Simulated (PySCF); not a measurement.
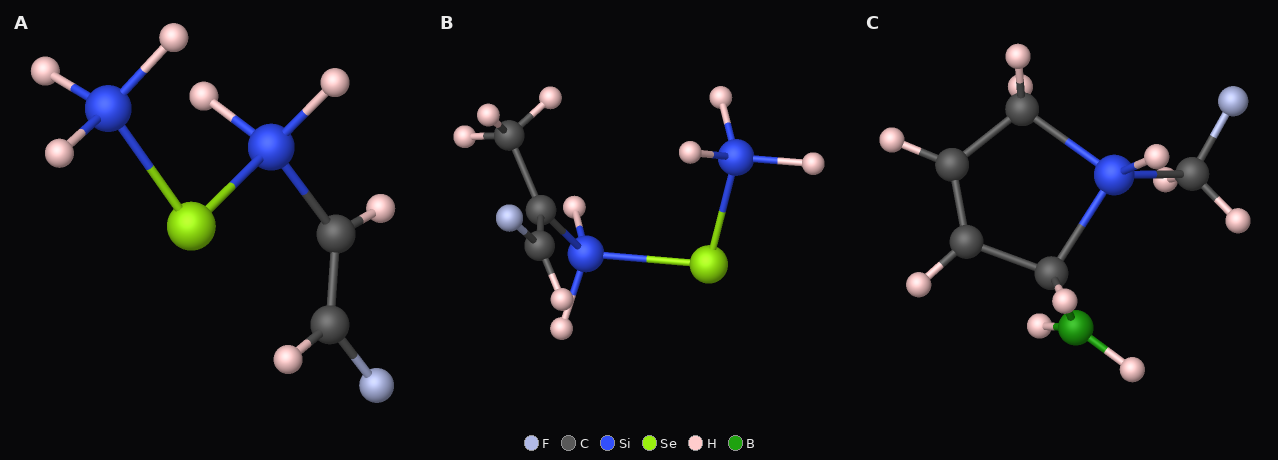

(Drawn from a calculation with PySCF.)

Match each picture to its SMILES.
(1) B[C@@H]1C=CC[Si@@H]1CF
(2) F/C=C/[SiH2][Se][SiH3]
(3) C/C(=C\F)[SiH2][Se][SiH3]

Answer. A is (2), B is (3), C is (1).

Timing: 3 timed runs behind this (inputs of 13 to 18 atoms) took 59 s to 2.2 min of wall time each, on one thread of AMD EPYC. The hosts were shared with other jobs.
